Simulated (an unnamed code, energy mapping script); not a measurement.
# VSe2 in a distorted CdI2 structure: energy mapping under PBE+U (3.2 eV)

Aim: the exchange couplings of VSe2 in a distorted CdI2 structure from the energies of a few collinear orders, and the ordering temperature that they give.

Method: PBE with U = 3.2 eV on V d, ortho-atomic projectors; plane waves, U on orthogonalised atomic orbitals unless named otherwise, collinear spin, no spin–orbit coupling, in the unnamed code.

### Step 1. Starting point

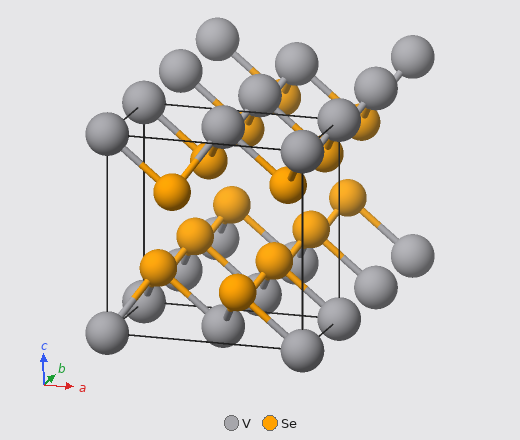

Start, viewed slightly off an axis; vanadium grey, selenium orange. 1×3×1 cells are drawn. This picture shows the conventional cell, with its axes. Some periodic images of atoms are drawn too.

This cell was built for the study (CdI2 prototype, lattice guessed from radii), not taken from an experiment; the compound need not form in this structure.

The cell was relaxed beforehand in the unnamed code under PBE with U = 2.56 eV on V d, ortho-atomic projectors, D3(BJ) dispersion, from parallel moments.

A Hubbard U penalises fractional filling of the shell. It raises the cost of virtual hops to the neighbours, so couplings that rest on such hops usually weaken.

### Step 2. Which atoms carry moments

One run in the crystal's own cell, under PBE with U = 3.04 eV on V d, ortho-atomic projectors, shows which elements keep a moment. Transition or f elements with 0.3 μB or more enter the spin model; moments induced on other atoms do not.

Contents of input.yaml:

```yaml
crystal:
  lattice:
    - [3.394713549, -0.096970505, -0.014241321]
    - [-1.781383727, 3.085389861, 0.0]
    - [-0.02349802, -0.01356684, 5.842105324]
  atoms:
    - { symbol: V, position: [0.0, 0.0, 0.0], spin: 2.0 }
    - { symbol: Se, position: [0.335651161, 0.66782558, 0.262683634] }
    - { symbol: Se, position: [0.664348839, 0.33217442, 0.737316366] }
magnetization:
  spin_polarized: true
kpoints:
  mp_grid: { grid: [9, 9, 5] }
hamiltonian:
  xc: pbe
  hubbard:
    sites: [{ species: V, l: d, u_eff: 3.04 }]
    projectors: ortho-atomic
scf:
  occupations: { method: fermi_dirac, width: 0.05 }
output:
  eigenvalues: true
```

Started as:

```sh
dft run input.yaml --threads 4 --pin off --max-ram 8192MiB --backend cpu --events-out ev --progress --plain --runs-dir out
```

Numbers of over 12 decimals in the logs are rounded to 6 here.

The program printed:

```text
Engine: dft, aarch64-unknown-linux-gnu
Pseudopotentials: kind: paw
Pseudopotential: V, paw, valence charge 13, recommended cutoff 420 eV (normal), V.paw
Pseudopotential: Se, paw, valence charge 16, recommended cutoff 420 eV (normal), Se.paw
Functional definition: PBE
  parameter kappa = 0.804
  parameter beta = 0.066725
  exchange = pbe_x(kappa = kappa, mu = beta*pi^2/3)
  correlation = pbe_c(beta = beta)
Crystal: 3 atoms, lattice volume = 60.180 Å³
Basis set: ecut = 420 eV, 1171 PW (Γ)
Bands: 29, of which v1, the nominal top of the filled ones, is band 23 counted from 1 (22 counted from 0)
Symmetry: 4 space group operations
Space group: C2/m (ITA 12), of the structure as read, at distance tolerance 3.9e-5 Å
Magnetic group: BNS 12.58 (UNI 65), of the structure as read, at distance tolerance 3.9e-5 Å
k-points: 115 of 405
Non-local potential: V, projectors of the file, l = 0: 3, l = 1: 2, l = 2: 3, l = 3: 1
Non-local potential: Se, projectors of the file, l = 0: 2, l = 1: 2, l = 2: 3, l = 3: 1
PAW form: soft (Blöchl's): semilocal exchange-correlation on the pseudo side does not see the compensation charge
PAW one-centre angular grid: V, 590 points (default); XC on 64 Gauss nodes
PAW one-centre angular grid: Se, 590 points (default); XC on 64 Gauss nodes
Initial density: superposition of atomic densities (chi_scale 0.1, normalization cell, long waves kept (reshape's long-wave potential 0.05 eV rms))
Starting moments: Σ|m| = 2 μB on 1 of 3 sites
Initial wavefunctions: pseudopotential atomic-orbital guess
Functional: x = pbe(κ = 0.804, μ = 0.219515), c = pbe(β = 0.066725)
SCF iter   1: F=—  HF=-13851.628125 eV  |F-HF|=—  |Δ(HF+E_count)|=         —  Δρ=9.76e-2 (↑9.76e-2 ↓4.89e-2)  dr2=2.90e1  dr2_m=4.65e-1  M=2.230 μB ∫|m|=3.082 μB  β_m=1.00  ethr=3.10e-3  ⟨swp⟩=5.6  Hψ=24205  notcnv=0
preconditioner: auto → Kerker (q_TF=auto, 2.599 Å⁻¹)  [metal: Δε(μ)=0.007 eV  Ē_g=8.380 eV  σ=0.050 eV  W_gap=0.04  n_scr=22 (ndim 8)  ℏωp=19.7 eV  f_vac=0.007  D(μ)=2.73/eV (n_scr^D=22)]
spin=Collinear: Kerker preconditioning applied to the charge; magnetization (m = ρ↑ − ρ↓) channel mixes plain (no charge-response kernel on spin).
SCF iter   2: F=—  HF=-13850.042136 eV  |F-HF|=—  |Δ(HF+E_count)|=    1.59e0  Δρ=4.82e-2 (↑4.82e-2 ↓2.10e-2)  dr2=2.09e0  dr2_m=4.09e-1  M=1.265 μB ∫|m|=2.639 μB  β_m=0.30  ethr=3.10e-3  ⟨swp⟩=3.0  Hψ=13431  notcnv=0  defer=240
SCF iter   3: F=—  HF=-13849.866846 eV  |F-HF|=—  |Δ(HF+E_count)|=   1.75e-1  Δρ=2.21e-2 (↑2.21e-2 ↓1.75e-2)  dr2=1.86e0  dr2_m=9.78e-2  M=1.384 μB ∫|m|=2.793 μB  β_m=1.00  ethr=3.10e-3  ⟨swp⟩=2.0  Hψ=8556  notcnv=0  defer=220
[...]
SCF 1 converged in 20 iterations: F = -13849.714585 eV  dr2 = 3.25e-8
[...]
Starting moments: Σ|m| = 2 μB on 1 of 3 sites; this step starts from the density that it was given
[...]
spin=Collinear: Kerker preconditioning applied to the charge; magnetization (m = ρ↑ − ρ↓) channel mixes plain (no charge-response kernel on spin).
[...]
SCF 2 converged in 6 iterations: F = -13849.714585 eV  dr2 = 9.62e-10
an SCF from another whole filling of 1 corrected shell (2 electrons), with the run's symmetry operations kept, reached no lower state that the run goes on to. This is no proof of a minimum. Whole fillings of corrected shells: 1 of 1 tried, 0 with no close
Symmetry: 2 space group operations
k-points: 203 of 405
[...]
spin=Collinear: Kerker preconditioning applied to the charge; magnetization (m = ρ↑ − ρ↓) channel mixes plain (no charge-response kernel on spin).
[...]
an SCF along what the orbitals of the run's state read of its open shells (or to have them read: on a GPU, or by another smearing), with 2 of the crystal's symmetry operations given up (203 k-points in place of 115), reached no lower state that the run goes on to. This is no proof of a minimum
SCF converged after 20 iterations
Magnetization: 1.2299 μB (23.1149 up, 21.8851 down)
Absolute magnetization: 2.2886 μB (∫|ρ↑−ρ↓|, with the PAW one-centre terms)
Spin contamination: 0.2620 ħ² per cell (⟨S²⟩ above its minimum at these occupations)
Per-site moments (μB) at R_I (Å): [(1.512898, 1.018926), (-0.186457, 1.018926), (-0.186457, 1.018926)]
Free energy (F): -13849.714585 eV
Harris-Foulkes:  -13849.714585 eV  (|F-HF|=2.55e-10)
Internal energy: -13849.707863 eV  (E = F + TS)
E sigma→0 (E₀):  -13849.711224 eV
Entropy (-TS):   -0.006722 eV (-2.241 meV/atom)
Fermi energy:    10.525819 eV
--- Per-component energies (eV) ---
  E_band       = -915.861846
  E_kinetic    = 572.629466
  E_local      = -5811.040831  (includes V_loc(G=0)·N_el)
  E_nonlocal   = -1235.927706
  E_hartree    = 2840.473419
  E_xc         = -339.107688
  E_vxc        = -361.997181  (∫ρ·V_xc dr)
  E_hubbard    = 2.526250  (on-site DFT+U / exact-exchange correction)
  E_vhub       = -0.607009  (the Hubbard potential's part of the band-sum identity)
  E_paw        = -4935.611727  (= ΣΔE_a)
  E_vpaw       = 240.133805  (= ΣTr[D̂ρ^β])
  E_aug_tail   = -0.000920  (compensation charges beyond the density's cutoff)
  E_ewald      = -4943.648127
  E_smearing   = -0.006722  (= −TS)
  E_closure    = 0.000000  (closes the sum)
  Σ components = -13849.714585   (vs F -13849.714585, Δ=0.00e0)
--- Band table (eV; the first three rows and the last of 230) ---
  k-point 0 ↑: bands = [... 19 lower, 8.7583, 9.2958, 10.6561, 11.1522, 11.3099, 11.6834, 13.5163, 13.6323, ... 2 higher]
  k-point 1 ↑: bands = [... 19 lower, 8.7539, 9.2921, 9.8139, 11.1906, 11.2602, 11.5758, 13.6601, 13.7883, ... 2 higher]
  k-point 2 ↑: bands = [... 19 lower, 8.3554, 8.7645, 9.2865, 11.0149, 11.2992, 11.4254, 13.8752, 14.0285, ... 2 higher]
  k-point 114 ↓: bands = [... 19 lower, 7.9093, 8.7277, 9.2825, 12.4231, 13.2681, 13.5476, 13.9978, 14.7675, ... 2 higher]
Occupation matrices written to <dir>
```

Wall time 98 s (4 threads of Arm Neoverse V1, shared host); peak memory 1.9 GiB; 6.2 min of CPU time.

Reading the cycles: dr2 is the Hartree energy of the density residual (eV), the measure of convergence; HF is the Harris–Foulkes estimate of the energy, which meets the free energy F at convergence.

Spin moment in the sphere by atom:

| atom | spin moment in the sphere (μB) |
| --- | --- |
| V1 | 1.51 |
| Se2 | -0.19 |
| Se3 | -0.19 |

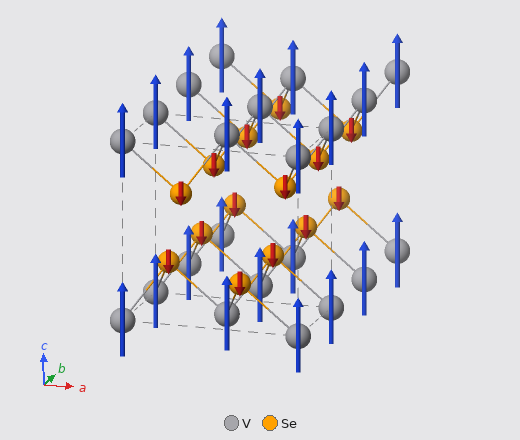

Spin moment in the sphere as arrows, the longest 1.51 μB. Up and down stand for the sign. Arrows give size and sign along the axis of quantisation, drawn up and down the page. Each arrow also spans its atom, so small moments look longer than they are. The two directions have two colours. 1×3×1 conventional cells are drawn. Some periodic images of atoms are drawn too.

The run ends ferromagnetic; V carries the moments.

### Step 3. One set of occupation matrices for all orders

A corrected shell can settle in several orbital fillings. One parallel run, with an occupation width a fifth wider than the orders use, therefore is to supply the occupation matrices. All orders start from them.

input.yaml: that of step 2 with these lines changed.

```diff
@@ -16,6 +16,6 @@
   hubbard:
-    sites: [{ species: V, l: d, u_eff: 3.04 }]
+    sites: [{ species: V, l: d, u_eff: 3.2 }]
     projectors: ortho-atomic
 scf:
-  occupations: { method: fermi_dirac, width: 0.05 }
+  occupations: { method: fermi_dirac, width: 0.06 }
 output:
```

The program printed:

```text
[...]
Crystal: 3 atoms, lattice volume = 60.180 Å³
Basis set: ecut = 420 eV, 1171 PW (Γ)
Bands: 29, of which v1, the nominal top of the filled ones, is band 23 counted from 1 (22 counted from 0)
Symmetry: 4 space group operations
[...]
k-points: 115 of 405
[...]
Starting moments: Σ|m| = 2 μB on 1 of 3 sites
[...]
SCF iter   1: F=—  HF=-13851.444001 eV  |F-HF|=—  |Δ(HF+E_count)|=         —  Δρ=9.78e-2 (↑9.78e-2 ↓4.75e-2)  dr2=2.85e1  dr2_m=4.93e-1  M=2.247 μB ∫|m|=3.117 μB  β_m=1.00  ethr=3.10e-3  ⟨swp⟩=5.5  Hψ=24130  notcnv=0
[...]
SCF iter  26: F=-13849.584230 eV  HF=-13849.584230 eV  |F-HF|=2.86e-9  |Δ(HF+E_count)|=   1.67e-7  Δρ=2.18e-6 (↑2.18e-6 ↓6.87e-7)  dr2=5.67e-9  dr2_m=3.89e-10  M=1.242 μB ∫|m|=2.347 μB  ethr=7.54e-11  ⟨swp⟩=1.1  Hψ=19559  notcnv=0
SCF 1 converged in 26 iterations: F = -13849.584230 eV  dr2 = 5.67e-9
[...]
SCF 2 converged in 6 iterations: F = -13849.584230 eV  dr2 = 9.23e-10
[...]
Symmetry: 2 space group operations
k-points: 203 of 405
[...]
SCF converged after 26 iterations
an eigenvalue changed by more than its tolerance at an iteration that met the thresholds in force, so the SCF went on 2 times, its first undamped step at iteration 24: the last check found none over its tolerance
Magnetization: 1.2417 μB (23.1209 up, 21.8791 down)
Absolute magnetization: 2.3220 μB (∫|ρ↑−ρ↓|, with the PAW one-centre terms)
[...]
Per-site moments (μB) at R_I (Å): [(1.534026, 1.018926), (-0.190059, 1.018926), (-0.190059, 1.018926)]
Free energy (F): -13849.584230 eV
[...]
Internal energy: -13849.573146 eV  (E = F + TS)
E sigma→0 (E₀):  -13849.578688 eV
Entropy (-TS):   -0.011084 eV (-3.695 meV/atom)
Fermi energy:    10.507816 eV
[...]
--- Band table (eV; the first three rows and the last of 230) ---
  k-point 0 ↑: bands = [... 19 lower, 8.6920, 9.1673, 10.7523, 11.1580, 11.3130, 11.6869, 13.5217, 13.6392, ... 2 higher]
  k-point 1 ↑: bands = [... 19 lower, 8.6887, 9.1636, 9.8491, 11.1939, 11.3252, 11.5795, 13.6655, 13.7950, ... 2 higher]
  k-point 2 ↑: bands = [... 19 lower, 8.3610, 8.6977, 9.1578, 11.0184, 11.3807, 11.4294, 13.8804, 14.0348, ... 2 higher]
  k-point 114 ↓: bands = [... 19 lower, 7.9201, 8.7314, 9.2880, 12.4690, 13.3458, 13.6261, 14.0676, 14.8022, ... 2 higher]
Occupation matrices written to <dir>
```

It took 1.7 min on 4 threads; peak memory 1.9 GiB; 6.4 min of CPU time.

This step gave:

```
final state                       : ferromagnetic
electrons in the corrected shells : 3.717 e
largest moment                    : 1.534 μB
```

### Step 4. Order 1: parallel, cell A of 6 atoms

The parallel order is the zero of energy for this cell and mesh.

Contents of input.yaml:

```yaml
crystal:
  lattice:
    - [-1.781383727, 3.085389861, 0.0]
    - [-5.008043371, -2.891448851, 0.028482642]
    - [3.371215529, -0.110537345, 5.827864003]
  atoms:
    - { symbol: V, position: [0.5, 0.5, 0.0], spin: 2.0 }
    - { symbol: V, position: [0.0, 0.0, 0.0], spin: 2.0 }
    - { symbol: Se, position: [0.131341816, 0.463516237, 0.262683634] }
    - { symbol: Se, position: [0.631341817, 0.963516237, 0.262683634] }
    - { symbol: Se, position: [0.868658184, 0.536483763, 0.737316366] }
    - { symbol: Se, position: [0.368658184, 0.036483763, 0.737316366] }
magnetization:
  spin_polarized: true
kpoints:
  mp_grid: { grid: [8, 5, 8] }
hamiltonian:
  xc: pbe
  hubbard:
    sites:
      - { species: V, l: d, u_eff: 3.2 }
      - { site: 0, l: d, u_eff: 3.2, starting_ns: [{ spin: up, occupation_matrix: v1_major }, { spin: down, occupation_matrix: v1_minor }] }
      - { site: 1, l: d, u_eff: 3.2, starting_ns: [{ spin: up, occupation_matrix: v1_major }, { spin: down, occupation_matrix: v1_minor }] }
    projectors: ortho-atomic
    occupation_matrices:
      v1_major:
        matrix:
          - [0.313, -0.057, -0.033, 0.065, 0.113]
          - [-0.057, 0.649, 0.022, -0.031, -0.175]
          - [-0.033, 0.022, 0.623, -0.139, -0.031]
          - [0.065, -0.031, -0.139, 0.51, 0.156]
          - [0.113, -0.175, -0.031, 0.156, 0.69]
      v1_minor:
        matrix:
          - [0.102, 0.012, 0.007, -0.004, -0.006]
          - [0.012, 0.26, 0.013, 0.012, 0.119]
          - [0.007, 0.013, 0.246, 0.105, 0.012]
          - [-0.004, 0.012, 0.105, 0.165, -0.004]
          - [-0.006, 0.119, 0.012, -0.004, 0.16]
scf:
  occupations: { method: fermi_dirac, width: 0.05 }
output:
  eigenvalues: true
  write_density: true
  write_potential: true
  elf: true
  volumetric_format: npy
```

The program printed:

```text
Warning: crystal.symmetry: narrowed to the stabiliser of the occupation matrices — unitary ops 8 → 4; lowered by the specified shells (site 0, l: d), (site 1, l: d); largest admitted image defect 2.2e-16, smallest excluded 8.0e-4 — at a rounding scale rather than a splitting's, so precision (not physics) most likely lowered the group: (i) a fixed point transcribed at too few decimals — re-emit the block at full precision (to 7 decimals or more, rounded to nearest) from a symmetrised source (a converged report's `n_mat` / `n_mat_spinor`) (of a frozen-density pass: in the run whose state it reads); [rest of the remark cut]
[...]
Crystal: 6 atoms, lattice volume = 120.359 Å³
Basis set: ecut = 420 eV, 2333 PW (Γ)
Bands: 57, of which v1, the nominal top of the filled ones, is band 45 counted from 1 (44 counted from 0)
Symmetry: 4 space group operations
k-points: 162 of 320
[...]
Starting moments: Σ|m| = 4 μB on 2 of 6 sites
[...]
SCF iter   1: F=—  HF=-27703.565861 eV  |F-HF|=—  |Δ(HF+E_count)|=         —  Δρ=8.95e-2 (↑8.95e-2 ↓5.71e-2)  dr2=5.77e1  dr2_m=5.74e-1  M=4.080 μB ∫|m|=5.623 μB  β_m=1.00  ethr=3.10e-3  ⟨swp⟩=6.0  Hψ=61974  notcnv=0  defer=29
[...]
SCF iter  18: F=-27699.157993 eV  HF=-27699.157993 eV  |F-HF|=8.34e-9  |Δ(HF+E_count)|=   2.15e-7  Δρ=4.78e-6 (↑4.78e-6 ↓1.24e-6)  dr2=2.81e-8  dr2_m=6.01e-9  M=2.500 μB ∫|m|=4.717 μB  ethr=6.76e-11  ⟨swp⟩=1.0  Hψ=51403  notcnv=0
SCF 1 converged in 18 iterations: F = -27699.157993 eV  dr2 = 2.81e-8
[...]
SCF converged after 18 iterations
Magnetization: 2.5003 μB (46.2501 up, 43.7499 down)
Absolute magnetization: 4.6660 μB (∫|ρ↑−ρ↓|, with the PAW one-centre terms)
[...]
Per-site moments (μB) at R_I (Å): [(1.541501, 1.018926), (1.541501, 1.018926), (-0.190602, 1.018926), (-0.190602, 1.018926), (-0.190602, 1.018926), (-0.190602, 1.018926)]
Free energy (F): -27699.157993 eV
[...]
Internal energy: -27699.141268 eV  (E = F + TS)
E sigma→0 (E₀):  -27699.149630 eV
Entropy (-TS):   -0.016725 eV (-2.788 meV/atom)
Fermi energy:    10.522556 eV
[...]
--- Specified on-site occupations, and those of the state reported ---
  electrons in the specified blocks: 7.4360 specified, 7.4348 found
  site 0 (l=d) ↑: largest change of an orbital's occupation 0.0049; electrons 2.7850 specified, 2.7895 found; spectral distance 0.0042
[...]
site 0 (l=d) ↓: largest change of an orbital's occupation 0.0025; electrons 0.9330 specified, 0.9279 found; spectral distance 0.0028
[...]
--- Band table (eV; the first three rows and the last of 324) ---
  k-point 0 ↑: bands = [... 41 lower, 9.1690, 9.3715, 9.6112, 10.7385, 10.8688, 11.1595, 11.3122, 11.6199, ... 8 higher]
  k-point 1 ↑: bands = [... 41 lower, 9.1674, 9.2906, 9.5133, 10.3216, 10.8815, 11.2605, 11.2646, 11.6270, ... 8 higher]
  k-point 2 ↑: bands = [... 41 lower, 9.1013, 9.1636, 9.3191, 9.4825, 10.9053, 11.1428, 11.3382, 11.5339, ... 8 higher]
  k-point 161 ↓: bands = [... 41 lower, 8.8821, 9.4484, 9.5963, 11.9192, 11.9597, 13.4613, 13.5800, 13.8208, ... 8 higher]
Occupation matrices written to <dir>
```

It took 71 s on 4 threads; peak memory 1.8 GiB.

Spin moment in the sphere by atom:

| atom | spin moment in the sphere (μB) |
| --- | --- |
| V1 | 1.54 |
| V2 | 1.54 |
| Se3 | -0.19 |
| Se4 | -0.19 |
| Se5 | -0.19 |
| Se6 | -0.19 |

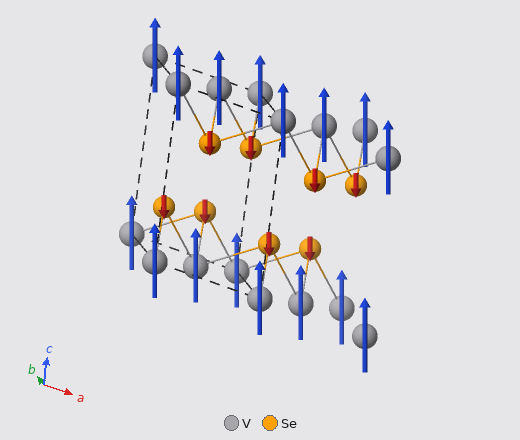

Spin moment in the sphere as arrows, the longest 1.54 μB. Up and down stand for the sign. Arrows give size and sign along the axis of quantisation, drawn up and down the page. Each arrow also spans its atom, so small moments look longer than they are. The two directions have two colours. Bonds to atoms that aren't drawn are left out. 2×1×1 cells are drawn. Some periodic images of atoms are drawn too.

The run ends ferromagnetic.

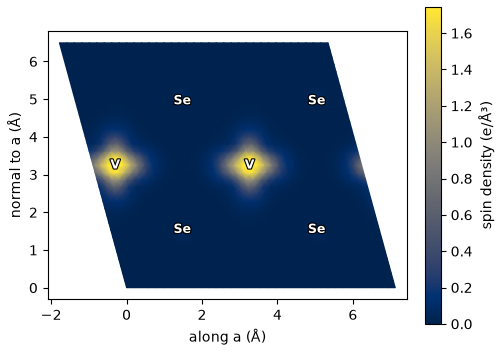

Spin density in the ac plane at fractional y = 0.000, with atoms of V and Se within 0.2 Å of it. The map starts off the cell's origin, so that atoms lie inside it.

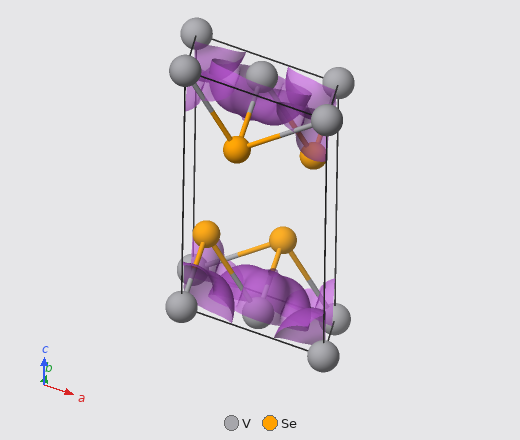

Surface of spin density = 0.051 e/Å³, which holds about 70 % of the integral of its size. Bonds to atoms that aren't drawn are left out.

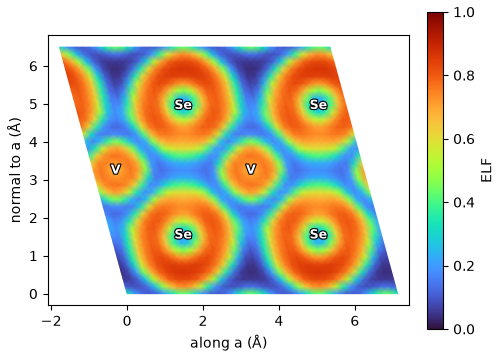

ELF in the ac plane at fractional y = 0.000, with atoms of V and Se within 0.2 Å of it. It is the smooth field of the valence electrons, not physical close to the nuclei. The map starts off the cell's origin, so that atoms lie inside it.

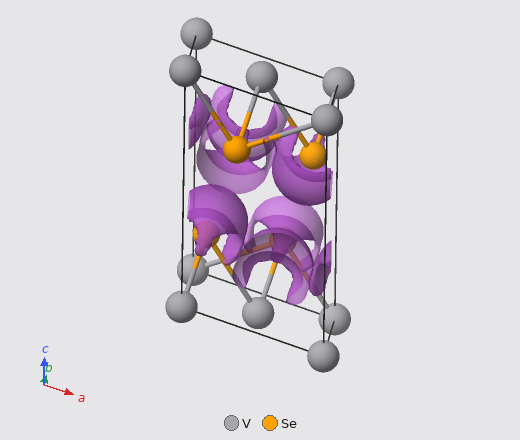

Surface of ELF = 0.79. Bonds to atoms that aren't drawn are left out.

(Continued in part 2 of 2.)

[Logs and program files are shortened in this print: banners, set-up blocks, solver, clock and traceback lines can be left out without a mark of their own.]

[Logs are printed without paths, hosts, clocks, repeated set-up lines and the standing remarks that a program may print on its own settings, such as how far it seeks lower states.]

[Hosts, paths, dates, database ids (printed as entryN), source tags and the programs' standing remarks are cut or masked in the printed files.]

[Where a cell is said to come from a database of computed structures, the database is the Materials Project.]
